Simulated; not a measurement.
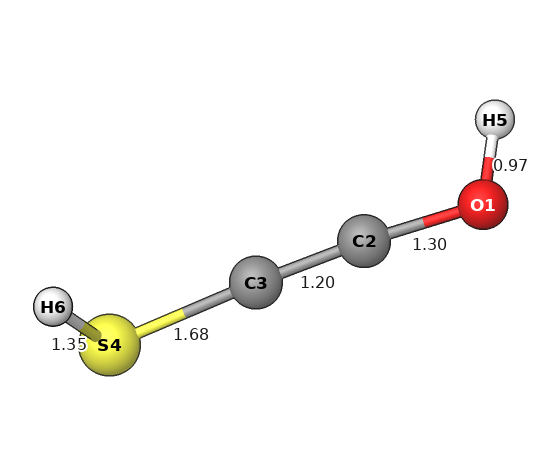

The numbers beside the sticks are distances in Å. Sticks don't show bond order. Computed geometry: PBE0-D4/def2-TZVP optimisation. No frequency run is at hand to confirm it as a minimum.

Assign a bond order to each marked bond.

O1–C2 single; O1–H5 single; C2–C3 triple; C3–S4 single; S4–H6 single.

Write the SMILES.

OC#CS

The PBE0-D4/def2-TZVP relaxation behind this (6 atoms in its input) needed 31 s of wall time on 2 threads of Arm Neoverse V1. The host was shared with other jobs. The program was a development build.
